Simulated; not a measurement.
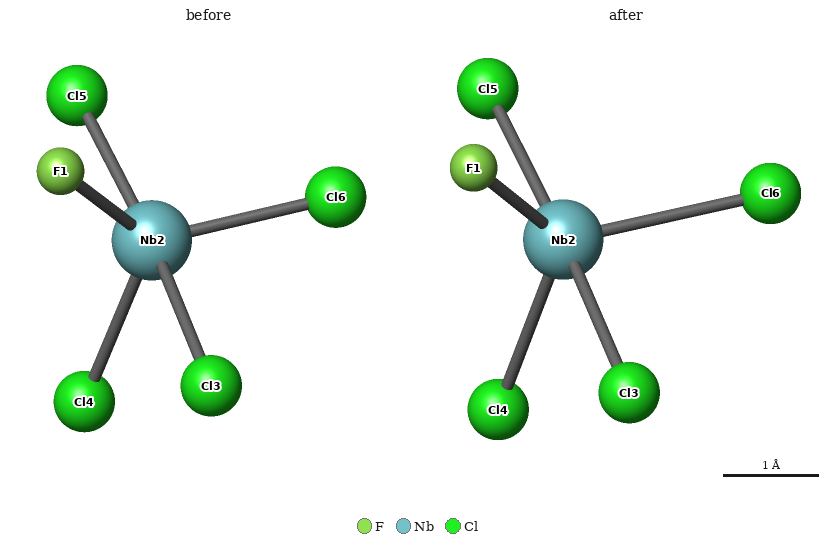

The structure of NbCl4F (multiplicity 3) before (left) and after (right) a relaxation, at one scale.

A ball-and-stick model, seen from a free direction.

Computed with an electronic-structure code, UKS RPBE/def2-SVP.

Input file:
```yaml
crystal:
  periodic: [false, false, false]
  atoms:
    - {symbol: F, position_ang: [-0.862742, 0.083160, -1.632528]}
    - {symbol: Nb, position_ang: [0.053913, 0.011620, -0.007813]}
    - {symbol: Cl, position_ang: [-2.101872, -0.791617, 0.695427]}
    - {symbol: Cl, position_ang: [0.940671, -1.818085, 0.777777]}
    - {symbol: Cl, position_ang: [1.870979, 0.729053, -0.971069]}
    - {symbol: Cl, position_ang: [0.045010, 1.505168, 1.369144]}
basis:
  gaussian: {orbitals: def2-SVP}
magnetization: {spin_polarized: true, initial_magnetization: 2}
hamiltonian: {xc: {name: RPBE}}
accuracy: high
relax: {f_tol: 0.0001, max_steps: 2}
output: {forces: true}
```

Command:
```bash
dft run in.yaml --threads 4 --pin off --events-out ev --progress --plain --max-ram 11315MiB
```

### Describe what moved and what it gained.

The relaxation stopped without meeting its thresholds, so the last structure isn't shown to be converged. The input was poor on purpose: steps. The largest move after the best rigid fit is that of Cl6, 0.19 Å. By element the largest moves are Cl 0.19 Å, Nb 0.09 Å, F 0.07 Å. Some distances before and after: Nb2–Cl6 2.031 → 2.293 Å, Nb2–Cl5 2.178 → 2.314 Å, Nb2–Cl4 2.180 → 2.302 Å, Nb2–Cl3 2.406 → 2.464 Å. Among the angles between lasting bonds that change: Cl3–Nb2–Cl5 170.7° → 174.7°, Cl4–Nb2–Cl6 112.0° → 108.9°, F1–Nb2–Cl4 123.1° → 125.9°. After 1 geometry step the energy has fallen by 174.4 kJ/mol. Largest force component: 5.8 eV/Å at the start, 1.3 eV/Å at the end. The run took 38 s on 4 threads of Arm Neoverse V1 (shared host).
